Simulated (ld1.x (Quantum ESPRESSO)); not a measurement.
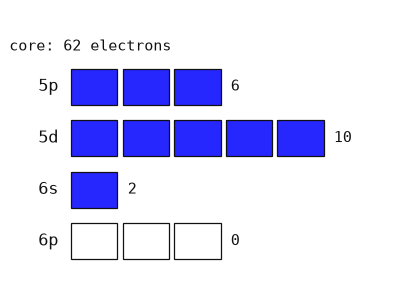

**Figure 1.** The valence shells of the reference configuration: a box for each of the 2l + 1 orbitals, shaded by the share of the shell that is filled, with the electron count at the right. The shells are those of the unaltered input.

# Run report: Hg, pseudopotential generation

Mercury (Hg, Z = 80), core [Kr] 4d10 4f14 5s2, reference valence 5p6 5d10 6s2 6p0, valence charge 18. (This line and the method describe the unaltered input from which the odd one was made.) Level asked for: PAW potential, LDA (PZ), fully relativistic, made with ld1.x (Quantum ESPRESSO) 7.5.

**What the run reported**

```
quantity                      value
 outcome     refused by the program
hardware  1 CPU thread, shared host
```

**What went wrong**

One thing in this input was made wrong on purpose: label 5P replaced by a shell that config does not hold. The generator stopped with the message “ld1_setup: no all electron for this ps”.

**Input file**
```
 &input
   title='Hg', zed=80., rel=2, dft='PZ', iswitch=3,
   config='[Xe] 4f14 5d10 6s2 6p0', rel_dist='average',
   nld=5, rlderiv=2.50, eminld=-7.0, emaxld=5.0, deld=0.02
 /
 &inputp
   pseudotype=3, lpaw=.true., tm=.true., lloc=-2, rcloc=1.55,
   nlcc=.true., new_core_ps=.true., rcore=1.65,
   which_augfun='PSQ', rmatch_augfun=1.60,
   file_pseudopw='Hg.UPF', file_wfcaegen='ae.wfc', file_wfcncgen='nc.wfc', file_beta='beta', file_chi='chi', file_wfcusgen='us.wfc'
 /
6
6S  1  0   2.00   0.00  1.85  2.30  0.0
6S  1  0   0.00   0.35  1.85  2.30  0.0
7P  2  1   6.00   0.00  1.65  1.85  0.0
6P  3  1   0.00   0.00  1.65  1.85  0.0
5D  3  2  10.00   0.00  1.65  2.15  0.0
5D  3  2   0.00   1.65  1.65  2.15  0.0
 &test
   configts(1)='5p6 5d10 6s2 6p0'
 /
```

Command:
```bash
ld1.x < Hg.in > Hg.out
```

**Output**
```
     Program LD1 v.7.5

 %%%%%%%%%%%%%%%%%%%%%%%%%%%%%%%%%%%%%%%%%%%%%%%%%%%%%%%%%%%%%%%%%%%%%%%%%%%%%%
     Error in routine ld1_setup (3):
     no all electron for this ps
 %%%%%%%%%%%%%%%%%%%%%%%%%%%%%%%%%%%%%%%%%%%%%%%%%%%%%%%%%%%%%%%%%%%%%%%%%%%%%%

     stopping ...
```

The calculation behind this lasted 0.52 s of wall time on one thread (processor not recorded).
